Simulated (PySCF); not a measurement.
**C3H6OS: a tour of settings**

Which settings matter for C3H6OS (`COCC=S`), and how do bad ones show?

Computed with PySCF 2.14.0, with density-fitted response routines of our own, on a single molecule in the gas phase. Atoms count from 0, in the outputs and in this text.

## 1. The molecule as given

11 atoms, charge 0, multiplicity 1; geometry from: GFN2-xTB.

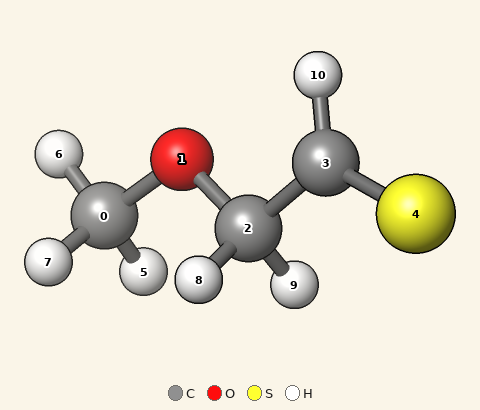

The starting geometry (carbon grey, oxygen red, sulfur yellow, hydrogen white), atoms numbered.

## 2. Ultraviolet spectrum: PBE0/def2-SVPD

What the job is given:

```
{"job": {"kind": "uv", "xc": "PBE0", "basis": "def2-SVPD", "nstates": 25, "ntriplets": 0, "tda": true}, "charge": 0, "multiplicity": 1}
C     -1.656860     0.432081    -0.067913
O     -0.315138     0.177383    -0.400317
C      0.471306    -0.177852     0.705784
C      1.877743    -0.390848     0.278245
S      3.071047    -0.826059     1.270486
H     -2.130850    -0.450517     0.378263
H     -2.161714     0.685508    -0.997191
H     -1.741235     1.270944     0.633638
H      0.438660     0.609816     1.480084
H      0.088271    -1.098650     1.181099
H      2.064194    -0.229136    -0.778558
```

With the program's defaults for keys left out, this is: TDA PBE0/def2-SVPD, vertical, gas phase, core orbitals frozen in the response.

Command:

```bash
> OMP_NUM_THREADS=1 python probes_run.py task.json out
```

One launch serves the whole session: the jobs run in the order shown.

Output:

```text
coarse grid: 9688 points
cycle   1  E = -590.5589532638  dE =  5.186e-01  |g| = 4.970e-01  |ddm| = 4.287e+00
cycle   2  E = -590.4724623697  dE =  8.649e-02  |g| = 8.129e-01  |ddm| = 1.424e+00
cycle   3  E = -590.6118194709  dE = -1.394e-01  |g| = 8.989e-02  |ddm| = 8.892e-01
cycle   4  E = -590.6130417764  dE = -1.222e-03  |g| = 6.135e-02  |ddm| = 2.163e-01
cycle   5  E = -590.6140388454  dE = -9.971e-04  |g| = 1.137e-02  |ddm| = 9.482e-02
cycle   6  E = -590.6140735713  dE = -3.473e-05  |g| = 2.144e-03  |ddm| = 2.166e-02
cycle   7  E = -590.6140747628  dE = -1.191e-06  |g| = 3.920e-04  |ddm| = 4.096e-03
final grid: 88816 points
cycle   8  E = -590.6835066887  dE = -1.199e-05  |g| = 1.160e-02  |ddm| = 8.428e-02
cycle   9  E = -590.6834372645  dE =  6.942e-05  |g| = 1.998e-02  |ddm| = 3.492e-02
cycle  10  E = -590.6835361501  dE = -9.889e-05  |g| = 2.757e-03  |ddm| = 2.654e-02
cycle  11  E = -590.6835381801  dE = -2.030e-06  |g| = 3.711e-04  |ddm| = 3.909e-03
cycle  12  E = -590.6835382064  dE = -2.626e-08  |g| = 1.126e-04  |ddm| = 5.175e-04
cycle  13  E = -590.6835382094  dE = -3.002e-09  |g| = 2.476e-05  |ddm| = 1.707e-04
cycle  14  E = -590.6835382096  dE = -2.058e-10  |g| = 3.905e-06  |ddm| = 6.956e-05
converged SCF energy = -590.6835382096

Static polarisability (au): isotropic 64.779, principal 49.017 56.622 88.696

Singlet excitations
state   eV       nm        f      main configurations
  1   2.4737    501.2   0.00001   H->L 1.00
  2   4.4735    277.2   0.01750   H-1->L 0.93
  3   6.1851    200.5   0.00087   H-3->L 0.97
  4   6.2689    197.8   0.03429   H->L+1 0.75, H->L+2 0.17
  5   6.4824    191.3   0.32030   H-2->L 0.73
  6   6.7022    185.0   0.05711   H->L+2 0.61, H->L+4 0.24, H->L+1 0.12
  7   6.8302    181.5   0.04361   H->L+3 0.67, H->L+4 0.13, H->L+2 0.12
  8   6.8657    180.6   0.00682   H-4->L 0.93
  9   7.1889    172.5   0.01664   H-1->L+1 0.95
 10   7.1947    172.3   0.03191   H->L+4 0.56, H->L+3 0.25
 11   7.2574    170.8   0.00282   H->L+5 0.96
 12   7.7709    159.5   0.01507   H->L+6 0.92
 13   7.8499    157.9   0.00011   H-5->L 0.89
 14   7.9498    156.0   0.02980   H-1->L+2 0.84
 15   8.1544    152.0   0.00894   H-1->L+3 0.77, H-1->L+2 0.09
 16   8.1783    151.6   0.00097   H-1->L+4 0.73, H-1->L+6 0.20
 17   8.3843    147.9   0.00173   H->L+8 0.82
 18   8.3947    147.7   0.00676   H->L+7 0.74, H-1->L+5 0.13
 19   8.4493    146.7   0.02492   H-2->L+1 0.76
 20   8.5023    145.8   0.02664   H-1->L+5 0.76, H->L+7 0.09
 21   8.6465    143.4   0.08878   H->L+9 0.69, H-6->L 0.14
 22   8.7133    142.3   0.01446   H-6->L 0.65, H-1->L+6 0.10, H->L+9 0.09
 23   8.7178    142.2   0.03379   H-1->L+6 0.49, H-1->L+4 0.13, H-6->L 0.12
 24   8.8805    139.6   0.01414   H-2->L+2 0.79
 25   9.0022    137.7   0.04188   H->L+10 0.64
```

Run time: 13 s. Hardware: 1 thread of Arm Neoverse V2, shared host; peak memory 0.66 GiB.

The orbitals next to the gap, with their largest atomic shares:

| orbital | eV | atoms |
| --- | --- | --- |
| HOMO−3 | -9.78 | O1 53 %, C0 16 %, C2 10 % |
| HOMO−2 | -8.90 | S4 42 %, C3 30 %, O1 12 % |
| HOMO−1 | -7.89 | O1 50 %, C2 11 %, S4 10 % |
| HOMO | -6.69 | S4 76 %, C3 16 % |
| LUMO | -2.41 | C3 43 %, S4 42 %, C2 7 % |
| LUMO+1 | 0.56 | C0 25 %, C2 14 %, S4 14 % |
| LUMO+2 | 1.18 | S4 47 %, H10 10 %, C3 10 % |

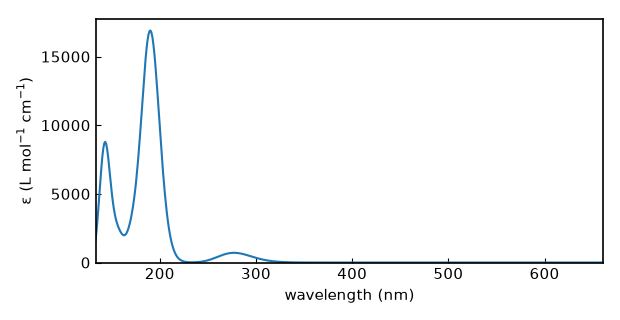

Absorption spectrum: each of the 25 states is a Gaussian band of 0.4 eV half-width at 1/e. Beyond the last state computed it falls off for lack of states.

Ground-state properties from the same run:

| property | computed |
| --- | --- |
| dipole moment (D) | 2.70 |
| polarisability (Å³) | 9.60 |
| HOMO–LUMO gap (eV) | 4.28 |
| −ε(HOMO) (eV) | 6.69 |

## 3. Spin-spin couplings: PBE0/6-311+G(2d,p)

Same as in step 2 but for these lines:

```diff
@@ -1,2 +1,2 @@
-{"job": {"kind": "uv", "xc": "PBE0", "basis": "def2-SVPD", "nstates": 25, "ntriplets": 0, "tda": true}, "charge": 0, "multiplicity": 1}
+{"job": {"kind": "j", "xc": "PBE0", "basis": "6-311+G(2d,p)"}, "charge": 0, "multiplicity": 1}
 C     -1.656860     0.432081    -0.067913
```

Level: PBE0/6-311+G(2d,p) indirect spin-spin coupling, non-relativistic, gas phase.

Output:

```text
coarse grid: 9688 points
cycle   1  E = -590.9379887081  dE =  5.458e-01  |g| = 5.413e-01  |ddm| = 2.646e+00
cycle   2  E = -590.8474939140  dE =  9.049e-02  |g| = 8.661e-01  |ddm| = 1.157e+00
cycle   3  E = -590.9948294938  dE = -1.473e-01  |g| = 9.890e-02  |ddm| = 7.064e-01
cycle   4  E = -590.9959092357  dE = -1.080e-03  |g| = 7.059e-02  |ddm| = 1.322e-01
cycle   5  E = -590.9971838193  dE = -1.275e-03  |g| = 1.495e-02  |ddm| = 7.796e-02
cycle   6  E = -590.9972403118  dE = -5.649e-05  |g| = 3.132e-03  |ddm| = 1.606e-02
cycle   7  E = -590.9972420690  dE = -1.757e-06  |g| = 4.706e-04  |ddm| = 3.990e-03
final grid: 88816 points
cycle   8  E = -591.0013166259  dE = -2.627e-05  |g| = 1.331e-02  |ddm| = 3.994e-02
cycle   9  E = -591.0012370250  dE =  7.960e-05  |g| = 2.229e-02  |ddm| = 2.395e-02
cycle  10  E = -591.0013494034  dE = -1.124e-04  |g| = 3.223e-03  |ddm| = 1.886e-02
cycle  11  E = -591.0013521376  dE = -2.734e-06  |g| = 6.087e-04  |ddm| = 3.050e-03
cycle  12  E = -591.0013521933  dE = -5.564e-08  |g| = 1.864e-04  |ddm| = 5.945e-04
cycle  13  E = -591.0013522011  dE = -7.803e-09  |g| = 4.079e-05  |ddm| = 1.868e-04
cycle  14  E = -591.0013522015  dE = -4.782e-10  |g| = 5.415e-06  |ddm| = 6.000e-05
converged SCF energy = -591.0013522015

Indirect spin-spin couplings (Hz)
  i      j    bonds     total        FC       PSO       DSO        SD
  0 C    1 O    1     22.224    22.861    -0.530    -0.107         -
  0 C    2 C    2     -1.681    -1.375    -0.271    -0.036         -
  0 C    3 C    3      6.618     6.605     0.094    -0.081         -
  0 C    5 H    1    123.929   122.844     0.316     0.768         -
  0 C    6 H    1    130.434   129.419     0.291     0.725         -
  0 C    7 H    1    123.916   122.832     0.316     0.768         -
  0 C    8 H    3      2.064     2.089    -0.002    -0.023         -
  0 C    9 H    3      1.629     1.660     0.014    -0.045         -
  0 C   10 H    4     -0.297    -0.290     0.323    -0.330         -
  1 O    2 C    1     22.748    22.986    -0.105    -0.132         -
  1 O    3 C    2    -12.375   -12.427     0.076    -0.025         -
  1 O    5 H    2     -2.162    -1.598    -0.722     0.158         -
  1 O    6 H    2    -11.834   -11.151    -0.769     0.085         -
  1 O    7 H    2     -2.177    -1.618    -0.717     0.158         -
  1 O    8 H    2     -3.056    -2.596    -0.577     0.117         -
  1 O    9 H    2     -3.190    -2.743    -0.562     0.116         -
  1 O   10 H    3     -3.022    -2.787    -0.082    -0.153         -
  2 C    3 C    1     44.095    46.331    -2.501     0.265         -
  2 C    4 S    2     -1.549     0.216    -1.758    -0.007         -
  2 C    5 H    3      2.045     2.069    -0.021    -0.003         -
  2 C    6 H    3     11.491    11.582     0.512    -0.603         -
  2 C    7 H    3      1.944     1.971    -0.014    -0.012         -
  2 C    8 H    1    129.199   128.047     0.046     1.106         -
  2 C    9 H    1    129.840   128.695     0.040     1.104         -
  2 C   10 H    2      2.876     3.145    -0.133    -0.136         -
  3 C    4 S    1    -40.319   -20.903   -19.443     0.026         -
  3 C    5 H    4     -0.474    -0.451     0.203    -0.226         -
  3 C    6 H    4      0.440     0.467     0.261    -0.288         -
  3 C    7 H    4     -0.457    -0.432     0.192    -0.217         -
  3 C    8 H    2     -8.504    -8.347    -0.159     0.002         -
  3 C    9 H    2     -8.296    -8.128    -0.169     0.000         -
  3 C   10 H    1    158.981   159.290    -1.282     0.974         -
  4 S    8 H    3      0.752     1.117    -0.340    -0.025         -
  4 S    9 H    3      0.744     1.115    -0.348    -0.024         -
  4 S   10 H    2     -1.002     2.147    -3.021    -0.129         -
  5 H    6 H    2    -12.286   -11.943     2.292    -2.635         -
  5 H    7 H    2     -9.229    -8.939     2.158    -2.448         -
  5 H    8 H    4      1.088     1.153     0.551    -0.616         -
  5 H    9 H    4      0.861     0.645    -1.248     1.464         -
  6 H    7 H    2    -12.357   -12.016     2.284    -2.625         -
  6 H    8 H    4     -0.622    -0.380     1.617    -1.859         -
  6 H    9 H    4     -0.641    -0.402     1.602    -1.840         -
  7 H    8 H    4      0.905     0.682    -1.287     1.510         -
  7 H    9 H    4      1.133     1.215     0.666    -0.748         -
  8 H    9 H    2    -27.198   -27.125     1.453    -1.525         -
  8 H   10 H    3      4.704     4.981     1.759    -2.035         -
  9 H   10 H    3      4.774     5.061     1.791    -2.077         -
```

It took 14 s on 1 thread of Arm Neoverse V2, shared host; peak memory 0.78 GiB.

The basis is not made for couplings: without tight functions at the nuclei these values are rough.

A choice of the couplings up to four bonds, sorted by the number of bonds, with means over like pairs; isotopes 13C, 1H, 17O, 33S:

| pair | bonds | J (Hz) | Fermi contact (Hz) | dihedral (°) |
| --- | --- | --- | --- | --- |
| C3–H10 | 1 | 159.0 | 159.3 | – |
| C2–H8 | 1 | 129.5 | 128.4 | – |
| C0–H5 | 1 | 126.1 | 125.0 | – |
| C2–C3 | 1 | 44.1 | 46.3 | – |
| C3–S4 | 1 | -40.3 | -20.9 | – |
| O1–C2 | 1 | 22.7 | 23.0 | – |
| C0–O1 | 1 | 22.2 | 22.9 | – |
| H8–H9 | 2 | -27.2 | -27.1 | – |
| O1–C3 | 2 | -12.4 | -12.4 | – |
| H5–H6 | 2 | -11.3 | -11.0 | – |
| C3–H8 | 2 | -8.4 | -8.2 | – |
| O1–H5 | 2 | -5.4 | -4.8 | – |
| O1–H8 | 2 | -3.1 | -2.7 | – |
| C2–H10 | 2 | 2.9 | 3.1 | – |
| C0–C2 | 2 | -1.7 | -1.4 | – |
| C2–S4 | 2 | -1.5 | 0.2 | – |
| C0–C3 | 3 | 6.6 | 6.6 | -178 |
| C2–H5 | 3 | 5.2 | 5.2 | – |
| H8–H10 | 3 | 4.7 | 5.0 | -121 |
| O1–H10 | 3 | -3.0 | -2.8 | 1 |
| C0–H8 | 3 | 1.8 | 1.9 | -57 |

Means hide unlike values in this fixed geometry: O1–H5 from -11.8 to -2.2 Hz; C2–H5 from 1.9 to 11.5 Hz. They hold only if the pairs exchange fast.

The spin-dipole term was not solved, so all couplings lack that part.

The response was solved for the nuclei of C, H alone, so couplings that need other nuclei can be missing.

Quadrupole couplings from the field gradients of the same density:

| atom | isotope | eQq/h (MHz) | η |
| --- | --- | --- | --- |
| S4 | 33S | 46.0 | 0.33 |
| O1 | 17O | 11.9 | 0.95 |

(Part 1 of 2 ends here.)
